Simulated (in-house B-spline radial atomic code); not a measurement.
The Ac⁵⁺ ion in the configuration [Xe] 4f14 5d10 6s2 6p4 (open shells shared over both j by 2j + 1). The calculation used an in-house B-spline radial code at this level: Dirac-Hartree-Fock, average of configuration, Fermi nucleus, basis-set limit. One electron is taken from each of the shells shown in turn, and the ion is relaxed; bars are coloured by l. Wanted, and plotted below: the relaxation energy, Koopmans' value −ε less the difference of self-consistent energies.

Among the shells shown the largest bar is that of 1s. 1s: −ε = 107.6 keV, relaxed 107.5 keV, relaxation 99.2 eV; 2s: −ε = 20.06 keV, relaxed 20.00 keV, relaxation 58.4 eV; 3s: −ε = 5119 eV, relaxed 5088 eV, relaxation 31.8 eV; 3d3/2: −ε = 3472 eV, relaxed 3438 eV, relaxation 33.9 eV; 3d5/2: −ε = 3318 eV, relaxed 3285 eV, relaxation 32.9 eV; 4s: −ε = 1353 eV, relaxed 1340 eV, relaxation 13.2 eV; 4d3/2: −ε = 752.8 eV, relaxed 740.9 eV, relaxation 11.9 eV; 4d5/2: −ε = 716.3 eV, relaxed 704.9 eV, relaxation 11.4 eV.

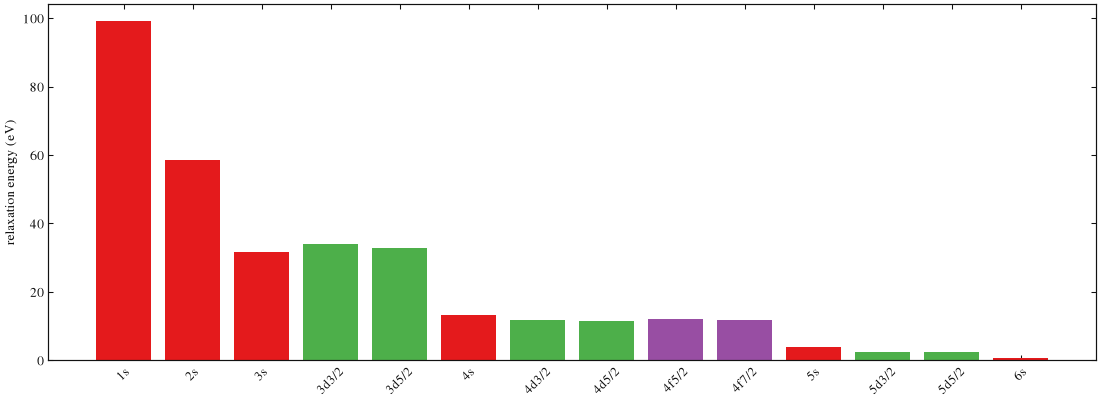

Timing: 15 timed runs behind this took 1.5 to 1.8 s of wall time each (median 1.6 s), on one thread (processor not recorded).
